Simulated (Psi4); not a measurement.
# SiHI3 (triiodosilane): MP2/def2-SVP (core potential)

Aim: the vertical ionisation energy of SiHI3 (triiodosilane) at MP2/def2-SVP (core potential), from 2 runs. 

The results are computed with Psi4 1.11.

## (1) The system as given

SiHI3: 5 atoms, total charge 0, spin state singlet. SMILES: `I[SiH](I)I`. Geometry: relaxed at PBE0-D4/def2-TZVP.

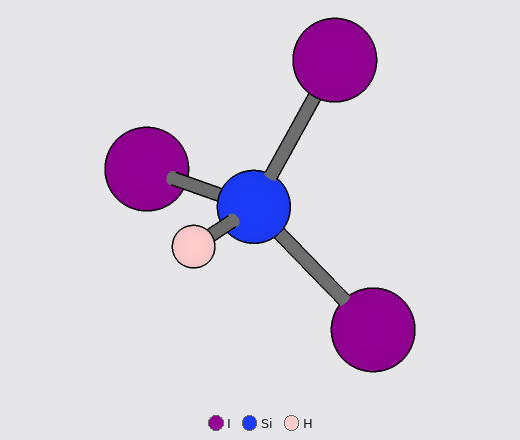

The structure, seen from a chosen angle (iodine purple, silicon blue, hydrogen pink).

## (2) The energy at MP2/def2-SVP (core potential)

hi3si.xyz reads:

```xyz
5
HI3Si
I     -1.426940    -0.066360     1.904060
Si     0.055860     0.151940    -0.003930
I      1.948980    -1.350390     0.209480
I     -1.142650    -0.272080    -2.070450
H      0.564740     1.536890    -0.039160
```

run_ase.py reads:

```python
import numpy as np
from ase.calculators.psi4 import Psi4
from ase.io import read

atoms = read('hi3si.xyz')
calc = Psi4(atoms=atoms, method='mp2', basis='def2-SVP', memory='2200MB', num_threads=1, charge=0, multiplicity=1, label='hi3si', reference='rhf')
calc.psi4.set_options({'puream': True, 'e_convergence': 1e-09, 'd_convergence': 1e-08, 'scf_type': 'pk', 'num_frozen_docc': 17, 'mp2_type': 'conv'})
atoms.calc = calc

print(f'energy: {atoms.get_potential_energy():.6f} eV')
```

On the command line:

```bash
python run_ase.py
```

hi3si.dat:

```text
[...]
    !!!  WARNING: ECP capability is in beta. Please check occupations closely.  !!!
[...]
  Running in c1 symmetry.
[...]
  Nuclear repulsion =  495.073381240465721
[...]
  Multiplicity = 1
[...]
  Nalpha       = 45
  Nbeta        = 45
[...]
    Number of basis functions: 101
[...]
   @RHF iter   1: -1179.29291118858669   -9.83392e+00   5.37836e-03 ADIIS/DIIS
[...]
   @RHF iter  11: -1179.49392145861520   -5.22959e-12   4.23087e-09 DIIS
[...]
    Orbital Energies [Eh]
    ---------------------
    Doubly Occupied:
       1A    -68.875622     2A     -7.750697     3A     -7.750694
       4A     -7.750684     5A     -6.240157     6A     -5.605775
       7A     -5.605772     8A     -5.605761     9A     -5.595746
      10A     -5.595743    11A     -5.595733    12A     -5.595714
      13A     -5.595711    14A     -5.595701    15A     -4.350210
      16A     -4.350210    17A     -4.348636    18A     -2.301042
      19A     -2.301025    20A     -2.301016    21A     -2.296635
      22A     -2.296632    23A     -2.296622    24A     -2.296595
      25A     -2.296590    26A     -2.296579    27A     -2.286427
      28A     -2.286425    29A     -2.286420    30A     -2.286418
      31A     -2.286409    32A     -2.286407    33A     -0.957988
      34A     -0.908477    35A     -0.908468    36A     -0.687354
[...]
  @RHF Final Energy: -1179.49392145861520
   => Energetics <=
    Nuclear Repulsion Energy =            495.0733812404657215
    One-Electron Energy =               -2942.1285935401342613
    Two-Electron Energy =                1267.5612908410535056
    Total Energy =                      -1179.4939214586152048
[...]
 Multipole Moments:
 ------------------------------------------------------------------------------------
     Multipole            Electronic (a.u.)      Nuclear  (a.u.)        Total (a.u.)
 ------------------------------------------------------------------------------------
 L = 1.  Multiply by 2.5417464519 to convert [e a0] to [Debye]
 Dipole X            :         -4.9448835            5.0348252            0.0899417
 Dipole Y            :        -13.4558978           13.7001009            0.2442032
 Dipole Z            :          0.3438934           -0.3502667           -0.0063733
 Magnitude           :                                                    0.2603177
[...]
	SCS-MP2 Total Energy (a.u.)        : -1179.91645174375344
	SOS-MP2 Total Energy (a.u.)        : -1179.87175122223425
	SCSN-MP2 Total Energy (a.u.)       : -1179.72994021223576
[...]
	SOS-PI-MP2 Total Energy (a.u.)     : -1179.93472284950394
[...]
	MP2 Total Energy (a.u.)            : -1179.94288115952145
[...]
```

On the terminal:

```text
energy: -32107.881226 eV
```

It took 9.9 s on 1 thread of AMD EPYC 7R43 (Zen 3), shared host; peak memory 0.65 GiB.

## (3) The doublet cation, same level

hi3si.py reads:

```python
import psi4

psi4.set_memory(2200000000)
psi4.set_num_threads(1)
psi4.core.set_output_file('hi3si.out', False)

molecule = psi4.geometry("""
1 2
I     -1.426940    -0.066360     1.904060
Si     0.055860     0.151940    -0.003930
I      1.948980    -1.350390     0.209480
I     -1.142650    -0.272080    -2.070450
H      0.564740     1.536890    -0.039160
symmetry c1
""")

psi4.set_options({
    'basis': 'def2-SVP',
    'reference': 'uhf',
    'puream': True,
    'e_convergence': 1e-09,
    'd_convergence': 1e-08,
    'scf_type': 'pk',
    'num_frozen_docc': 17,
    'mp2_type': 'conv',
    'maxiter': 100,
})

result, w = psi4.energy('mp2', return_wfn=True)
print(f'mp2 energy: {result:.10f} Eh')
```

On the command line:

```bash
python hi3si.py
```

hi3si.out:

```text
[...]
    !!!  WARNING: ECP capability is in beta. Please check occupations closely.  !!!
[...]
  Running in c1 symmetry.
[...]
  Nuclear repulsion =  495.073381240465721
[...]
  Multiplicity = 2
[...]
  Nalpha       = 45
  Nbeta        = 44
[...]
    Number of basis functions: 101
[...]
   @UHF iter   1: -1179.00309722092356   -9.54336e+00   4.40419e-03 DIIS/ADIIS
[...]
   @UHF iter  27: -1179.13885826629576   -2.18279e-11   6.49221e-09 DIIS
[...]
   @S^2 Observed:                7.761917636E-01
[...]
    Orbital Energies [Eh]
    ---------------------
    Alpha Occupied:
       1A    -69.048989     2A     -7.953197     3A     -7.953179
       4A     -7.953154     5A     -6.413806     6A     -5.805108
       7A     -5.805087     8A     -5.805061     9A     -5.804531
      10A     -5.804514    11A     -5.804491    12A     -5.794249
      13A     -5.794232    14A     -5.794208    15A     -4.523743
      16A     -4.523742    17A     -4.522061    18A     -2.502369
      19A     -2.502350    20A     -2.502325    21A     -2.501404
      22A     -2.501385    23A     -2.501361    24A     -2.492792
      25A     -2.492775    26A     -2.492751    27A     -2.490941
      28A     -2.490921    29A     -2.490896    30A     -2.488771
      31A     -2.488754    32A     -2.488730    33A     -1.155260
      34A     -1.111527    35A     -1.111498    36A     -0.864067
[...]
  @UHF Final Energy: -1179.13885826629576
   => Energetics <=
    Nuclear Repulsion Energy =            495.0733812404657215
    One-Electron Energy =               -2924.7649577640631833
    Two-Electron Energy =                1250.5527182573018763
    Total Energy =                      -1179.1388582662957560
  UHF NO Occupations:
  HONO-2 :   43  A 1.9943137
  HONO-1 :   44  A 1.9943077
[...]
 Multipole Moments:
 ------------------------------------------------------------------------------------
     Multipole            Electronic (a.u.)      Nuclear  (a.u.)        Total (a.u.)
 ------------------------------------------------------------------------------------
 L = 1.  Multiply by 2.5417464519 to convert [e a0] to [Debye]
 Dipole X            :         -4.9353781            5.0348252            0.0994471
 Dipole Y            :        -13.4297462           13.7001009            0.2703547
 Dipole Z            :          0.3427537           -0.3502667           -0.0075130
 Magnitude           :                                                    0.2881629
[...]
	SCS-MP2 Total Energy (a.u.)        : -1179.56512169867824
	SOS-MP2 Total Energy (a.u.)        : -1179.51932699698432
	SCSN-MP2 Total Energy (a.u.)       : -1179.38065429123913
[...]
	SOS-PI-MP2 Total Energy (a.u.)     : -1179.58273845209897
[...]
	MP2 Total Energy (a.u.)            : -1179.59329964695098
[...]
```

The script printed:

```text
mp2 energy: -1179.5932996470 Eh
```

Wall time 13 s (1 thread of AMD EPYC 7R43 (Zen 3), shared host); peak memory 0.64 GiB.

## (4) Summary of results

Level: MP2/def2-SVP (core potential), 17 core orbitals frozen.

```
                                                                  quantity           value
                                               singlet SiHI3: total energy  -1179.94288 Eh
                        singlet SiHI3: HOMO energy (Hartree–Fock orbitals)       -10.10 eV
                        singlet SiHI3: LUMO energy (Hartree–Fock orbitals)         1.30 eV
                      singlet SiHI3: HOMO–LUMO gap (Hartree–Fock orbitals)        11.40 eV
               singlet SiHI3: correlation energy (17 core orbitals frozen)      -449.0 mEh
                                              doublet cation: total energy  -1179.59330 Eh
doublet cation: HOMO energy (Hartree–Fock orbitals) (highest over α and β)       -13.94 eV
 doublet cation: LUMO energy (Hartree–Fock orbitals) (lowest over α and β)        -9.22 eV
              doublet cation: correlation energy (17 core orbitals frozen)      -454.4 mEh
                         doublet cation: ⟨S²⟩ of the reference determinant           0.776
                        vertical ionisation energy (to the doublet cation)        9.513 eV
```

What this shows: The vertical ionisation energy comes to 9.51 eV (918 kJ/mol).
